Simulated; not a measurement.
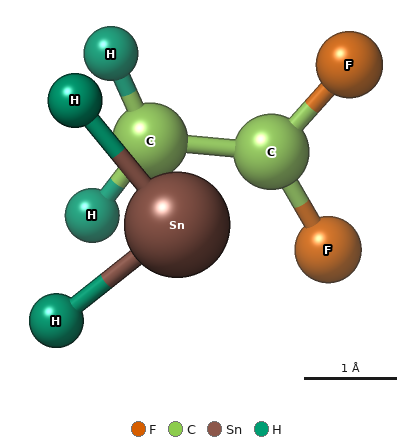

The input geometry (ball-and-stick view, seen at a tilt). Sticks mark near contacts.

# C$_{2}$H$_{4}$F$_{2}$Sn: single-point calculation

System: C$_{2}$H$_{4}$F$_{2}$Sn, multiplicity 2.
Method: UKS B2PLYP/def2-mTZVPP.

The geometry comes from this level: PBE0-D4/def2-TZVP.

**Input**
```yaml
crystal:
  periodic: [false, false, false]
  atoms:
    - {symbol: F, position_ang: [2.268226, -0.156599, -0.135240]}
    - {symbol: C, position_ang: [1.113926, -0.277750, -0.726928]}
    - {symbol: F, position_ang: [1.084517, -1.359676, -1.452112]}
    - {symbol: C, position_ang: [0.124755, 0.610333, -0.649172]}
    - {symbol: Sn, position_ang: [-0.783446, -0.886705, 1.517184]}
    - {symbol: H, position_ang: [0.270509, 1.519142, -0.086325]}
    - {symbol: H, position_ang: [-0.766180, 0.466214, -1.240309]}
    - {symbol: H, position_ang: [-2.286675, -0.718341, 0.591270]}
    - {symbol: H, position_ang: [-0.937233, 0.757180, 2.164631]}
basis:
  gaussian: {orbitals: def2-mTZVPP}
magnetization: {spin_polarized: true, initial_magnetization: 1}
hamiltonian: {xc: {name: B2PLYP}}
accuracy: high
```

Launched with:
```bash
dft run in.yaml --threads 4 --pin off --events-out ev --progress --plain --max-ram 10444MiB
```

**What the program printed**
```
Error: a molecule whose nuclei and cores have a total charge of 56 cannot have a net charge of 0 together with 1 unpaired electrons
```

**What the run reported**

```csv
quantity,value
outcome,refused by the program
hardware,"4 threads of Arm Neoverse V1, 23 GiB of memory available, shared host"
```

**Diagnosis**

The input was spoiled on purpose: the charge and multiplicity don't fit the number of electrons. The program refused the input: “a molecule whose nuclei and cores have a total charge of 56 cannot have a net charge of 0 together with 1 unpaired electrons”

The run behind this (9 atoms in its input) lasted 0.05 s of wall time on 4 threads of Arm Neoverse V1. The machine was shared, and the program was a development build.
